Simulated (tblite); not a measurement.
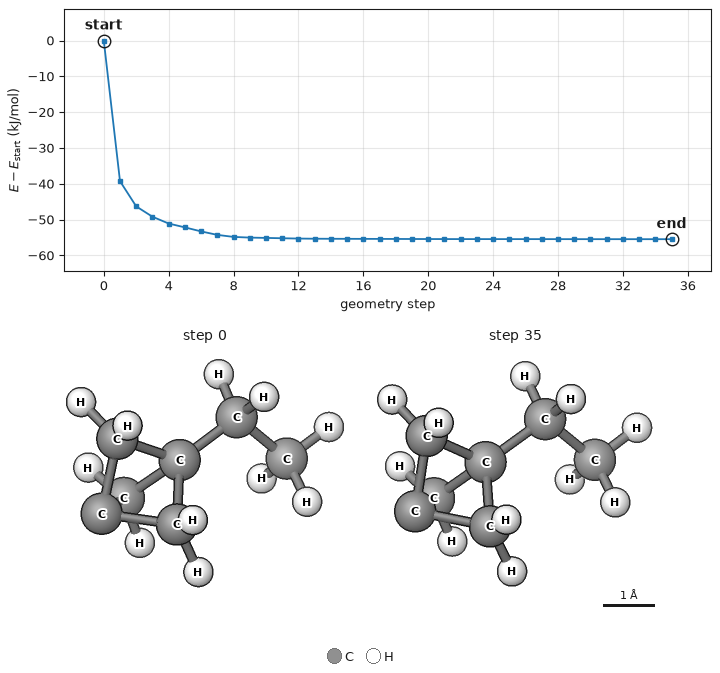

First and last geometry of a relaxation of C₇H₁₁ (multiplicity 2), with the history of the run. Style: ball-and-stick. Shown at a tilt.

These are results of tblite, GFN2-xTB geometry optimisation, gas phase, not measurements. 

Question: Read the history and describe the run.

Answer: It converged. The energy falls by 55.5 kJ/mol in 35 geometry steps. The atom that moves furthest after the best rigid fit is a C atom (0.097 Å). Largest moves by element: C 0.097 Å, H 0.083 Å. Near-neighbour distances that change, for instance: C–C 1.471 → 1.517 Å, C–C 1.564 → 1.540 Å, C–H 1.109 → 1.086 Å, C–C 1.516 → 1.534 Å. Among the angles between lasting bonds that change: C–C–C 79.8° → 70.6°, C–C–C 78.8° → 70.6°, C–C–C 82.6° → 89.8°. The run took 0.17 s on 1 thread of Arm Neoverse V2, on a shared host.
